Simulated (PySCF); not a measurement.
**C₄H₈O₂S: density, localisation and related maps**

Input

```
{"job": {"kind": "uv", "xc": "PBE0", "basis": "def2-SVPD", "nstates": 6, "ntriplets": 2}, "charge": 0, "multiplicity": 1}
C      1.884712    -0.000329    -0.155939
C      0.512821    -0.450533     0.273033
C     -0.537223    -0.638328    -0.830624
C     -1.738161     0.042783    -0.173889
S     -0.575370     0.851342     0.992972
O     -0.204109     2.169585     0.564473
O     -0.916125     0.667462     2.375785
H      2.540854     0.098433     0.705334
H      2.329146    -0.711549    -0.850918
H      1.807459     0.971003    -0.640333
H      0.539739    -1.285850     0.969147
H     -0.712688    -1.680738    -1.094547
H     -0.234812    -0.095021    -1.725278
H     -2.317929     0.703209    -0.807173
H     -2.382728    -0.633479     0.376045
```

Command:

```sh
OMP_NUM_THREADS=1 python probes_run.py task.json out
```

Geometry: GFN2-xTB.

Theory: PBE0/def2-SVPD, SCF density, gas phase in PySCF.

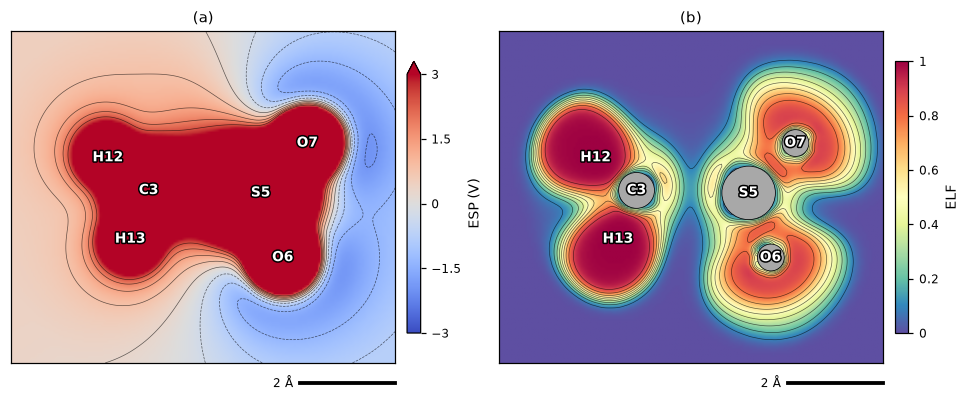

Figure 1. (a) molecular electrostatic potential; (b) ELF on the plane of atoms H12, C3 and H13. Grey discs cover the atomic cores in the ELF map.

> Interpret the plot.

The section cuts through C, S, O and H sites. S–O (1.43 Å): the ELF peaks at about 0.80 between the atoms; a short, strongly polar bond. C–H (1.09 Å): the ELF climbs to about 1 towards the hydrogen, as it does in any bond to H; an ordinary covalent bond to hydrogen. The ELF also peaks beside O6 and O7, away from the bonds: lone-pair regions. Outside the dense part of the molecule the potential is most negative (−2.0 V) near O7.

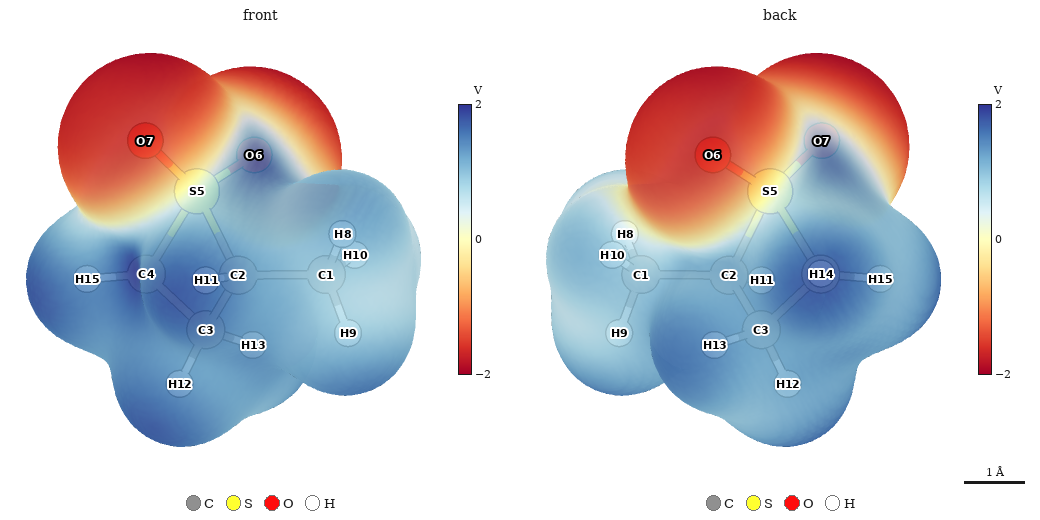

Figure 2. The electrostatic potential painted on the density surface at 0.004 e/bohr³, seen from the front and from behind; the colour scale runs from red (negative) to blue (positive).

> Which sites attract a positive test charge, and which a negative one?

A positive charge is drawn to the negative regions and a negative charge to the positive ones. The most negative region (about −1.9 V, or −44 kcal/mol for a unit charge) lies over O7, the most positive (about +1.8 V, or +42 kcal/mol for a unit charge) over the C, H and S atoms. O7 is the likeliest acceptor of a hydrogen bond.

> How polar is the molecule by this calculation?

Its dipole moment is 5.12 D.

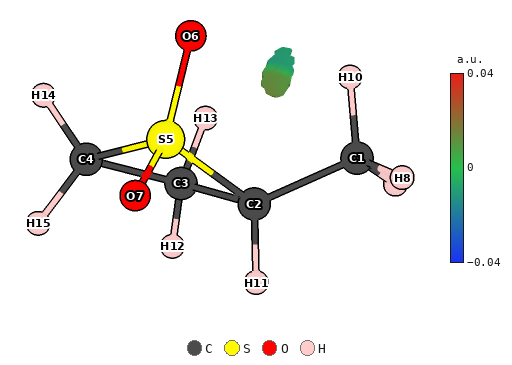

Figure 3. Non-covalent interaction (NCI) plot: the surface where the reduced density gradient is 0.5, for densities under 0.05 a.u., coloured by sign(λ₂)ρ; seen from one side.

> What holds or crowds the atoms apart from the covalent bonds?

Near H10, O6 and C1: mostly steric crowding (olive to red).

Time and hardware: the TDDFT PBE0/def2-SVPD run behind this (15 atoms in its input) took 47 s on one thread of Arm Neoverse V1, with a peak memory of 0.87 GiB. The host was shared with other jobs, which can slow a run.
